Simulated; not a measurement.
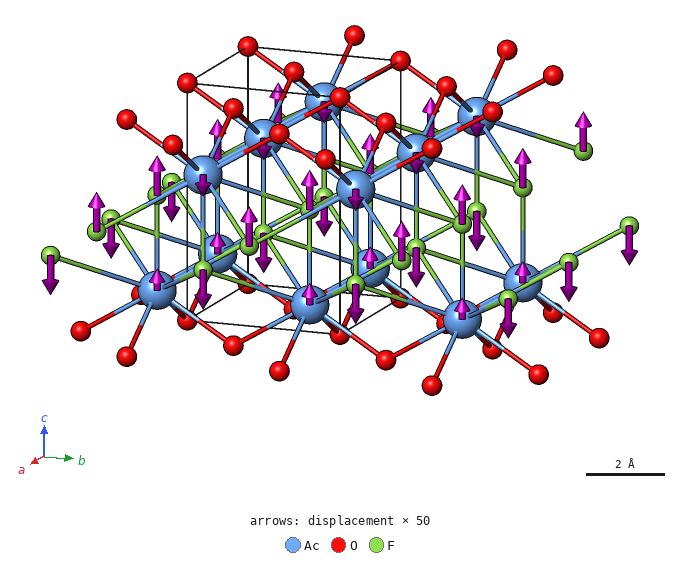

A relaxation of a crystal of AcOF (built on the PbFCl type) (coarse preliminary run). The starting structure is drawn; purple arrows show the displacements (the part carried along by the change of the cell is left out), magnified 50 times.

A ball-and-stick model of the cell of the calculation, repeated 2 × 2 × 1 with one cell outlined, seen slightly off an axis.

Case: volume 18.658 Å^3/atom.

These are results of an electronic-structure code, DFT PBE, scalar-relativistic, plane waves, PAW, not measurements.

Input
```yaml
crystal:
  lattice:
    - [4.2219332842, 0.0, 0.0]
    - [0.0, 4.2219332842, 0.0]
    - [0.0, 0.0, 6.2804753319]
  atoms:
    - { symbol: Ac, position: [0.5, 0.0, 0.2030923824] }
    - { symbol: Ac, position: [0.0, 0.5, 0.7969076176] }
    - { symbol: O, position: [0.0, 0.0, 0.0] }
    - { symbol: O, position: [0.5, 0.5, 0.0] }
    - { symbol: F, position: [0.5, 0.0, 0.6043375988] }
    - { symbol: F, position: [0.0, 0.5, 0.3956624012] }
basis:
  ecutwfc: 600
  ecutrho_ratio: 5
kpoints:
  mp_grid: { grid: [6, 6, 4] }
hamiltonian:
  xc: pbe
scf:
  occupations: { method: gaussian, width: 0.05 }
output:
  forces: true
  stress: true
  eigenvalues: true
relax:
  f_tol: 0.01
  max_steps: 40
  cell: { stress_tol: 0.1, fix: [volume] }
```

> Which element moves most?

Fluorine: up to 0.021 Å, against 0.012 Å for actinium.

> What did the optimiser do to the structure, and how much energy did it gain?

Over 4 accepted moves (6 points after the start) the energy falls by 0.9 meV per atom. Largest force component: 0.19 eV/Å at the start, 0.00029 eV/Å at the end. The pressure goes from −1.26 to −2.02 GPa. The line search rejected the trial step at point 1 of the run. At 1 point the geometry stayed and the basis and grid were re-selected for the new cell (energy shift of less than 0.05 meV per atom at most each time). The largest moves relative to the cell, 0.021 Å, are those of F5 and F6. F5 goes along +c. Largest moves by element: F 0.021 Å, Ac 0.012 Å. O stays in place. The drawn cell changes at constant volume: a = b 4.222 → 4.208 Å (−0.3 %), c 6.280 → 6.324 Å (+0.7 %). Among the contacts that change: Ac1–F5 2.520 → 2.547 Å, Ac1–F6 3.221 → 3.202 Å, Ac1–O3 2.466 → 2.471 Å. The space group stays P4/nmm (No. 129). The run took roughly 4 core-minutes on a shared host.
